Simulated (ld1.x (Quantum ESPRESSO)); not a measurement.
# Cerium: generating and testing an ultrasoft potential

Do these settings give a usable potential? It is generated, then checked for transferability, scattering, ghosts and hardness.

Program: ld1.x (Quantum ESPRESSO) 7.5. Reference atom: PBEsol, scalar-relativistic, spherical and spin-unpolarised. All values are calculated.

## (1) The atom and the settings

Typed settings, in words:

| Item | Value |
| --- | --- |
| element | cerium (Ce, Z = 58) |
| type | ultrasoft |
| frozen core | [Kr] 4d10 |
| valence charge | 12 |
| reference configuration | 4f1 5s2 5p6 5d1 6s2 6p0 |
| partial waves | 5s (bound): rcut 2.30, rcutus 2.95 bohr; 6s (bound): rcut 2.30, rcutus 2.95 bohr; 5p (bound): rcut 2.40, rcutus 3.05 bohr; 6p (bound, empty): rcut 2.40, rcutus 3.05 bohr; 5d (bound): rcut 3.05, rcutus 3.90 bohr; 5d channel at 0.55 Ry: rcut 3.05, rcutus 3.90 bohr; 4f (bound): rcut 1.35, rcutus 1.50 bohr; 4f channel at 1.8 Ry: rcut 1.35, rcutus 1.50 bohr |
| local potential | all-electron potential smoothed inside 1.70 bohr (lloc = -2) |
| core correction | a·sin(br)/r model core inside 0.70 bohr |
| augmentation charge | built from norm-conserving waves at rcut, not smoothed further |

An earlier all-electron run gives the scale for the radii.

All-electron outer shells of the reference configuration (PBEsol, scalar-relativistic, ld1.x):

```
shell  level (eV)  outermost node (bohr)  outermost maximum (bohr)
   4p     -210.81                   0.33                      0.62
   4d     -110.40                   0.31                      0.66
   5s      -40.61                   0.75                      1.37
   5p      -23.22                   0.81                      1.55
   4f       -5.42                      –                      0.71
   6s       -3.77                   1.82                      3.72
   5d       -3.07                   0.92                      2.18
   6p       -1.33                   2.15                      4.84
```

## (2) The generation run

Ce.in

```
 &input
   title='Ce', zed=58., rel=1, dft='PBESOL', iswitch=3,
   config='[Xe] 4f1 5d1 6s2 6p0',
   nld=4, rlderiv=4.25, eminld=-5.0, emaxld=5.0, deld=0.02
 /
 &inputp
   pseudotype=3, tm=.true., lloc=-2, rcloc=1.70,
   nlcc=.true., rcore=0.70,
   file_pseudopw='Ce.UPF', file_wfcaegen='ae.wfc', file_wfcncgen='nc.wfc', file_beta='beta', file_chi='chi', file_wfcusgen='us.wfc'
 /
8
5S  1  0   2.00   0.00  2.30  2.95  0.0
6S  2  0   2.00   0.00  2.30  2.95  0.0
5P  2  1   6.00   0.00  2.40  3.05  0.0
6P  3  1   0.00   0.00  2.40  3.05  0.0
5D  3  2   1.00   0.00  3.05  3.90  0.0
5D  3  2   0.00   0.55  3.05  3.90  0.0
4F  4  3   1.00   0.00  1.35  1.50  0.0
4F  4  3   0.00   1.80  1.35  1.50  0.0
 &test
   configts(1)='4f1 5s2 5p6 5d1 6s2 6p0'
 /
```

Run with:

```bash
ld1.x < Ce.in > Ce.out
```

The output, Ce.out (without the banner and most projector matrices):

```text
     Program LD1 v.7.5
     --------------------------- All-electron run ----------------------------

     Ce
     scalar relativistic calculation

     atomic number is 58.00
     dft =PBESOL   lsd =0 sic =0 latt =0  beta=0.20 tr2=1.0E-14
     Exchange-correlation= PBESOL
                           (   1   4  10   8   0   0   0)
     mesh =1255 r(mesh) = 100.94310 a.u. xmin = -7.00 dx = 0.01250
     1 Ry =  13.60569312 eV, c = 137.03599908

     n l     nl                  e(Ry)          e(Ha)          e(eV)
     1 0     1S 1( 2.00)     -2958.5321     -1479.2660    -40252.8793
     2 0     2S 1( 2.00)      -473.7268      -236.8634     -6445.3818
     2 1     2P 1( 6.00)      -424.3235      -212.1617     -5773.2149
     3 0     3S 1( 2.00)      -101.9939       -50.9970     -1387.6982
     3 1     3P 1( 6.00)       -86.2843       -43.1422     -1173.9581
     4 0     4S 1( 2.00)       -20.6234       -10.3117      -280.5954
     4 1     4P 1( 6.00)       -15.4944        -7.7472      -210.8116
     3 2     3D 1(10.00)       -63.9573       -31.9787      -870.1839
     5 0     5S 1( 2.00)        -2.9850        -1.4925       -40.6124
     5 1     5P 1( 6.00)        -1.7070        -0.8535       -23.2247
     4 2     4D 1(10.00)        -8.1141        -4.0570      -110.3976
     4 3     4F 1( 1.00)        -0.3986        -0.1993        -5.4230
     5 2     5D 1( 1.00)        -0.2259        -0.1129        -3.0729
     6 0     6S 1( 2.00)        -0.2771        -0.1385        -3.7700
     6 1     6P 1( 0.00)        -0.0981        -0.0490        -1.3343

     final scf error:  4.6E-15 reached in  33 iterations

     Etot =  -17714.199227 Ry,   -8857.099613 Ha, -241013.958599 eV

     Ekin =   18774.876863 Ry,    9387.438431 Ha,  255445.213020 eV
     Encl =  -42917.060085 Ry,  -21458.530043 Ha, -583916.349258 eV
     Eh   =    6839.617506 Ry,    3419.808753 Ha,   93057.736867 eV
     Exc  =    -411.633511 Ry,    -205.816755 Ha,   -5600.559228 eV

     normalization and overlap integrals

     s(1S/1S) =  1.000000  <r> =   0.0246  <r2> =    0.0008  r(max) =   0.0158
     s(2S/2S) =  1.000000  <r> =   0.1052  <r2> =    0.0131  r(max) =   0.0887
     s(2P/2P) =  1.000000  <r> =   0.0924  <r2> =    0.0104  r(max) =   0.0717
     s(3S/3S) =  1.000000  <r> =   0.2788  <r2> =    0.0888  r(max) =   0.2534
     s(3P/3P) =  1.000000  <r> =   0.2768  <r2> =    0.0888  r(max) =   0.2502
     s(4S/4S) =  1.000000  <r> =   0.6375  <r2> =    0.4584  r(max) =   0.5928
     s(4P/4P) =  1.000000  <r> =   0.6750  <r2> =    0.5180  r(max) =   0.6154
     s(3D/3D) =  1.000000  <r> =   0.2537  <r2> =    0.0758  r(max) =   0.2049
     s(5S/5S) =  1.000000  <r> =   1.5165  <r2> =    2.5839  r(max) =   1.3697
     s(5P/5P) =  1.000000  <r> =   1.7596  <r2> =    3.5105  r(max) =   1.5520
     s(4D/4D) =  1.000000  <r> =   0.7445  <r2> =    0.6428  r(max) =   0.6551
     s(4F/4F) =  1.000000  <r> =   1.1046  <r2> =    1.6254  r(max) =   0.7061
     s(5D/5D) =  1.000000  <r> =   2.9501  <r2> =   10.5232  r(max) =   2.1751
     s(6S/6S) =  1.000000  <r> =   4.3238  <r2> =   21.1457  r(max) =   3.7231
     s(6P/6P) =  1.000000  <r> =   5.8520  <r2> =   39.2808  r(max) =   4.8407

     ------------------------ End of All-electron run ------------------------

     --------------------- Generating US pseudopotential ---------------------

      Generating local potential from pseudized AE potential:
      Matching radius rcloc =   1.7000
      Enforcing V''(0)=0 (lloc=-2)

      Local pseudo, rcloc= 1.715 Estimated cut-off energy=    10.63 Ry

      Computing core charge for nlcc:

       r > 0.71 : true rho core
       r < 0.71 : rho core = a sin(br)/r    a=  61.47  b=   3.32

      Integrated core pseudo-charge :  21.60

      Wfc   5S  rcut= 2.315  Using Troullier-Martins method
      Wfc-us  5S rcutus= 2.973  Estimated cut-off energy=     6.59 Ry

      Wfc   6S  rcut= 2.315  Using Troullier-Martins method
      Wfc-us  6S rcutus= 2.973  Estimated cut-off energy=    13.42 Ry

      Wfc   5P  rcut= 2.374  Using Troullier-Martins method
      Wfc-us  5P rcutus= 3.048  Estimated cut-off energy=     9.38 Ry

      Wfc   6P  rcut= 2.374  Using Troullier-Martins method
      Wfc-us  6P rcutus= 3.048  Estimated cut-off energy=    17.52 Ry

      Wfc   5D  rcut= 3.048  Using Troullier-Martins method
      Wfc-us  5D rcutus= 3.914  Estimated cut-off energy=     7.63 Ry
     Message from routine find_coeff:
     giving up minimization, the error is still 0.1979E+03

      Wfc   5D  rcut= 3.048  Using Troullier-Martins method
      Wfc-us  5D rcutus= 3.914  Estimated cut-off energy=    14.01 Ry

      Wfc   4F  rcut= 1.336  Using Troullier-Martins method
      Wfc-us  4F rcutus= 1.514  Estimated cut-off energy=    68.97 Ry

      Wfc   4F  rcut= 1.336  Using Troullier-Martins method
      Wfc-us  4F rcutus= 1.514  Estimated cut-off energy=   114.56 Ry

       Warning: n=1, l=0 expected 0 nodes, found 1
       Setting wfc to zero for this iteration
       (This warning will only be printed once per wavefunction)

     ------------------- End of pseudopotential generation -------------------

     [... the all-electron block is printed once more ...]


     Computing logarithmic derivative in   4.24536

       Warning: n=2, l=1 expected 0 nodes, found 1
       Setting wfc to zero for this iteration
       (This warning will only be printed once per wavefunction)

       Warning: n=3, l=2 expected 0 nodes, found 1
       Setting wfc to zero for this iteration
       (This warning will only be printed once per wavefunction)

       Zero norm: self consistency problem; state:  4 (l=  2, j=0.0)
     Computing logarithmic derivative in   4.24536
     Computing the partial wave expansion
     R is outside the sphere for l=    0 j= 0.00
     R is outside the sphere for l=    0 j= 0.00
     R is outside the sphere for l=    1 j= 0.00
     R is outside the sphere for l=    1 j= 0.00
     R is outside the sphere for l=    2 j= 0.00
     R is outside the sphere for l=    2 j= 0.00
     R is outside the sphere for l=    3 j= 0.00
     R is outside the sphere for l=    3 j= 0.00

     ---------------------- Testing the pseudopotential ----------------------

     Ce
     scalar relativistic calculation

     atomic number is 58.00   valence charge is 12.00
     dft =PBESOL   lsd =0 sic =0 latt =0  beta=0.20 tr2=1.0E-14
     mesh =1255 r(mesh) = 100.94310 xmin = -7.00 dx = 0.01250

     n l     nl             e AE (Ry)        e PS (Ry)    De AE-PS (Ry)
     4 3     4F   1( 1.00)       -0.39859       -0.05324       -0.34535  !
     1 0     5S   1( 2.00)       -2.98496       -2.70628       -0.27868  !
     2 1     5P   1( 6.00)       -1.70699       -1.49107       -0.21592  !
     3 2     5D   1( 1.00)       -0.22586       -0.17501       -0.05085  !
     2 0     6S   1( 2.00)       -0.27709       -0.24163       -0.03546  !
     3 1     6P   1( 0.00)       -0.09807       -0.12257        0.02450  !

     eps = 6.1E-15  iter = 22

     Etot =  -17714.199227 Ry,   -8857.099613 Ha, -241013.958599 eV
     Etotps =  -132.193501 Ry,     -66.096751 Ha,   -1798.584212 eV

     Ekin =      15.131870 Ry,       7.565935 Ha,     205.879583 eV
     Encl =    -147.357076 Ry,     -73.678538 Ha,   -2004.895154 eV
     Ehrt =      59.145209 Ry,      29.572604 Ha,     804.711560 eV
     Ecxc =     -72.827884 Ry,     -36.413942 Ha,    -990.873837 eV
     (Ecc =     -60.028563 Ry,     -30.014281 Ha,    -816.730201 eV)
     Epseu=      13.714379 Ry,       6.857190 Ha,     186.593636 eV

     ---------------------- End of pseudopotential test ----------------------
```

It took 2.8 s on 1 thread of Neoverse-V2, shared host. This counts the later configuration tests of the new file too.

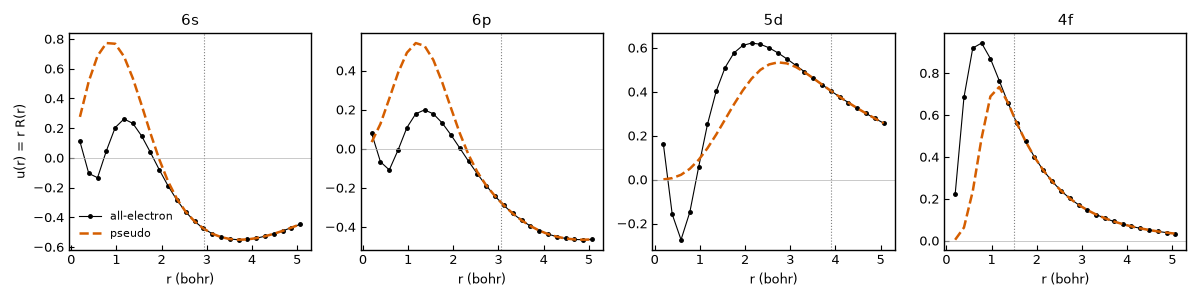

All-electron and pseudo partial waves (6s, 6p, 5d, 4f), with the matching radii dotted. The curves join 26 sampled radii, too few to resolve the innermost nodes.

[end of part 1 of 2]
